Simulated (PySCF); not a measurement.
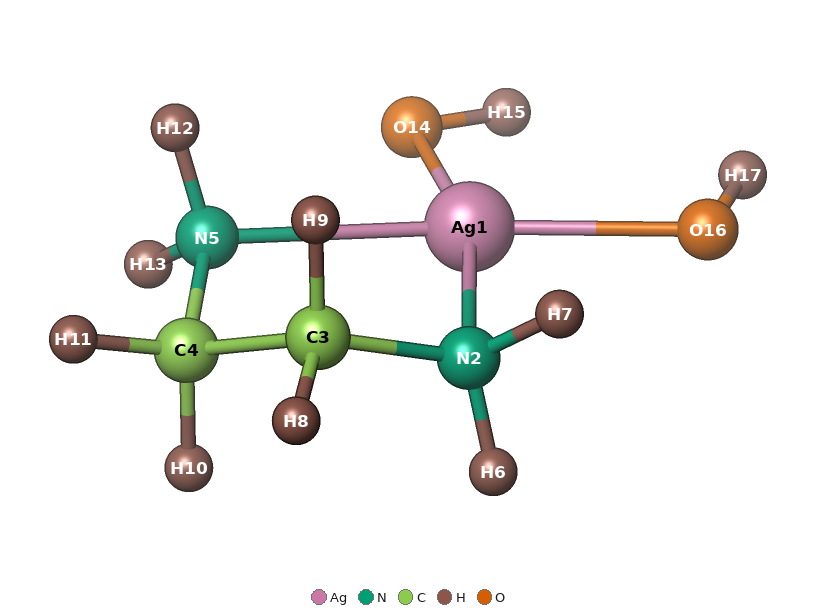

Atoms fade into the background with distance from the viewer. Charge 0, doublet. The geometry was computed by an optimisation with PBE0-D3(BJ)/def2-SVP. No frequency run is at hand to confirm it as a minimum. Other spin states may lie lower.

Q: How is the 5-membered ring Ag1–N2–C3–C4–N5 puckered?

A: It is a twist (half-chair). The Cremer–Pople amplitude Q is 0.44 Å.

Q: Give the torsion angles round the ring, beginning with the bond from its second to its third atom.

A: 41°, −57°, 41°, −15°, −15°.

Run time: the PBE0-D3(BJ)/def2-SVP geometry optimisation behind this (17 atoms in its input) took 6.1 min of wall time on one thread (processor not recorded).
